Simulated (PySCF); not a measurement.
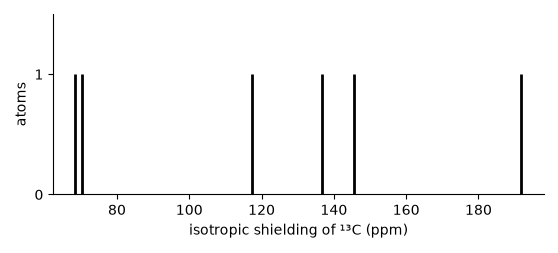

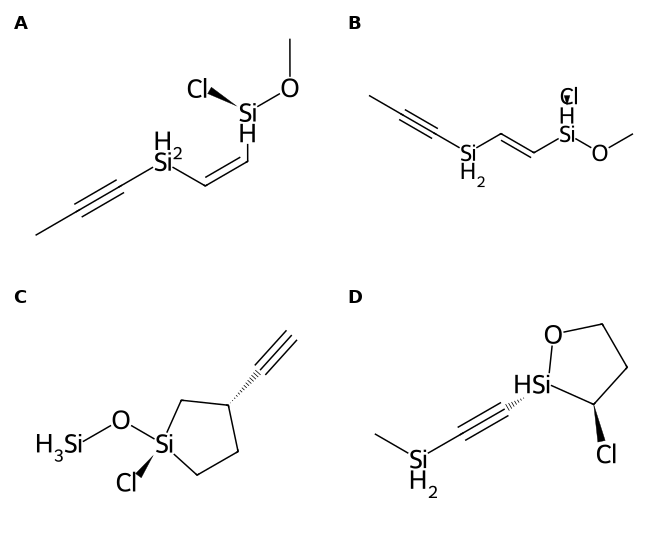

The sticks are computed shieldings of one of the molecules, for one fixed geometry (GFN2-xTB) with near-equal lines merged to their mean. Low shielding means a high chemical shift. Method: GIAO PBE0/pcSseg-1 NMR shielding, non-relativistic, gas phase (PySCF 2.14.0).

**Match the spectrum to a structure.**

D, `C[SiH2]C#C[Si@@H]1OCC[C@H]1Cl`. Its 6 C atoms give lines at 68.5, 70.4, 117.5, 136.7, 145.5, 191.8 ppm.

The geometry is semi-empirical. Around Si such bond lengths and angles can be off by a tenth of an ångström or more and by several degrees, and values that hang on the shape move with them.

Timing: 4 timed runs behind this (PBE0/pcSseg-1 NMR shielding; inputs of 21 atoms) needed 65 to 79 s of wall time each, on one thread of Intel Xeon Platinum 8488C. The hosts were shared, so the times are rough.
